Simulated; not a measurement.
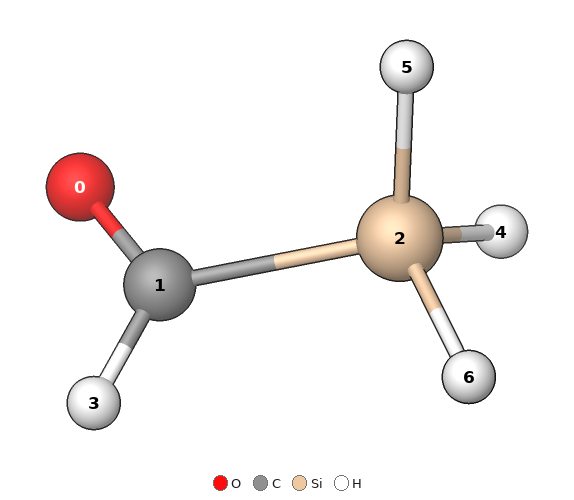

The picture shows the input geometry. Atoms are numbered from 0, in the order of the input.

Input:

```yaml
crystal:
  periodic: [false, false, false]
  atoms:
    - {symbol: O, position_ang: [-1.778980, -0.923995, -0.293403]}
    - {symbol: C, position_ang: [-0.613426, -0.965497, 0.006322]}
    - {symbol: Si, position_ang: [0.461347, 0.639247, -0.007798]}
    - {symbol: H, position_ang: [-0.154996, -1.941551, 0.294015]}
    - {symbol: H, position_ang: [0.433645, 1.194068, -1.383564]}
    - {symbol: H, position_ang: [-0.144525, 1.601628, 0.945178]}
    - {symbol: H, position_ang: [1.858135, 0.328100, 0.393651]}
basis:
  gaussian: {orbitals: "6-31G*"}
magnetization: {spin_polarized: true, initial_magnetization: 0}
hamiltonian: {xc: {name: BLYP}, dispersion: d3bj}
md: {timestep: 1 fs, n_steps: 20, ensemble: nvt_langevin, temperature: 300, initial_velocities: maxwell_boltzmann, friction: 0.01, seed: 910}
```

It was started with:

```sh
dft run in.yaml --threads 2 --pin off --events-out ev --progress --plain --max-ram 4352MiB
```

Output (its end):

```
mean field -11024.08394954 eV, -405.1276127530 hartree, gradient 9.2e-6 eV, S^2 0.000000; 0 other end points of the search recorded, 0 dependent functions left out
the calculation of the forces begins
reference -11024.08422051 eV, -405.1276227110 hartree; 16, 16 occupied and 41, 41 virtual orbitals, 684 factors
md step    19: t =    19.00 fs  T =   226.8 K  F+E_penalty+E_count = -11024.32359854 eV  E_kin = 0.205212 eV  (32 SCF iters, 3 dispersion substeps)
these checks for a lower state are left out or cut short: starts, cluster_reference, orbital_swaps, neighbouring_geometries, increment
684 factors; their error is unknown
mean field -11024.07070195 eV, -405.1271259132 hartree, gradient 9.0e-6 eV, S^2 0.000000; 0 other end points of the search recorded, 0 dependent functions left out
the calculation of the forces begins
reference -11024.07097286 eV, -405.1271358689 hartree; 16, 16 occupied and 41, 41 virtual orbitals, 684 factors
684 factors; their error is unknown
mean field -11024.07070195 eV, -405.1271259132 hartree, gradient 9.6e-6 eV, S^2 0.000000; 1 other end points of the search recorded, 0 dependent functions left out
the calculation of the forces begins
reference -11024.07097286 eV, -405.1271358689 hartree; 16, 16 occupied and 41, 41 virtual orbitals, 684 factors
md step    20: t =    20.00 fs  T =   215.6 K  F+E_penalty+E_count = -11024.30992845 eV  E_kin = 0.195077 eV  (28 SCF iters, 3 dispersion substeps)
Total energy: -11024.31019936 eV, -405.1359272805 hartree
Atom 0 at    -1.743114    -0.858348    -0.306889 Å, force    -1.852462    -0.266331    -0.468544 eV/Å
Atom 1 at    -0.595494    -0.984829     0.035633 Å, force     1.930266    -0.591659     0.525160 eV/Å
Atom 2 at     0.443521     0.634521     0.014764 Å, force     1.291436     0.653732     0.036781 eV/Å
Atom 3 at    -0.149164    -1.996285     0.382031 Å, force    -0.426717     0.517561    -0.238268 eV/Å
Atom 4 at     0.480730     1.259099    -1.380809 Å, force    -0.084016    -0.364202     0.463654 eV/Å
Atom 5 at    -0.318512     1.559977     0.914105 Å, force     0.118288    -0.007137    -0.017854 eV/Å
Atom 6 at     1.921871     0.482258     0.523534 Å, force    -0.976796     0.058036    -0.300929 eV/Å
Dipole moment:     0.314250    -0.062278     0.089027 e Å
```

The calculation finished and met its thresholds.

The run behind this (7 atoms in its input) needed 20 s of wall time on 2 threads of AMD EPYC 7B13. The host was shared, so the time is rough. The program was a development build.
